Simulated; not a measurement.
```yaml
atoms:
  - { symbol: N, position_ang: [-0.3642, 1.2079, -1.1531] }
  - { symbol: Al, position_ang: [-0.1884, 0.0542, 0.1682] }
  - { symbol: N, position_ang: [1.1001, -1.1568, 0.1646] }
  - { symbol: O, position_ang: [-1.3155, 0.1702, 1.4327] }
  - { symbol: H, position_ang: [0.2208, 1.2638, -1.9687] }
  - { symbol: H, position_ang: [-1.0828, 1.9112, -1.1862] }
  - { symbol: H, position_ang: [1.7892, -1.2608, -0.5611] }
  - { symbol: H, position_ang: [1.2532, -1.8424, 0.8844] }
  - { symbol: H, position_ang: [-1.3238, -0.3935, 2.2020] }
```

Geometry: PBE0-D4/def2-TZVP.

Theory: RKS PBE0-D4/def2-TZVPP.

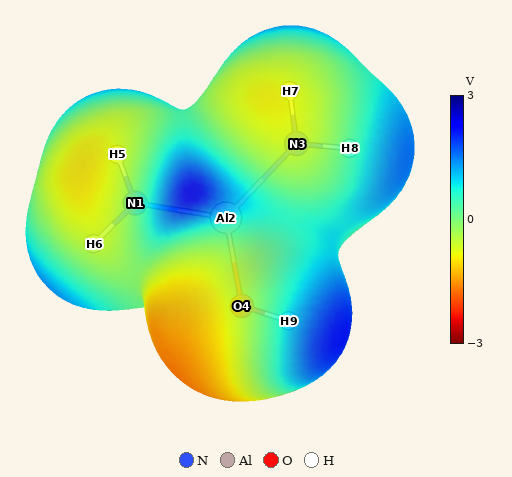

AlH5N2O (SMILES [NH2][Al]([NH2])[OH]). The electrostatic potential painted on the density surface at 0.002 e/bohr³, seen at a tilt; red is negative and blue positive.

**Which sites attract a positive test charge, and which a negative one?**

A positive charge is drawn to the negative regions and a negative charge to the positive ones. The most negative region (about −1.7 V) lies over O4, the most positive (about +2.2 V) over Al2 and H9. O4 is a likely acceptor of a hydrogen bond.

Timing: the PBE0-D4/def2-TZVPP single point behind this (9 atoms in its input) took 2.6 s of wall time on 2 threads (processor not recorded). Command: `dft run in.yaml --threads 2 --pin off --events-out ev --progress --plain --max-ram 32768MiB --backend cpu`. The program was a development build.
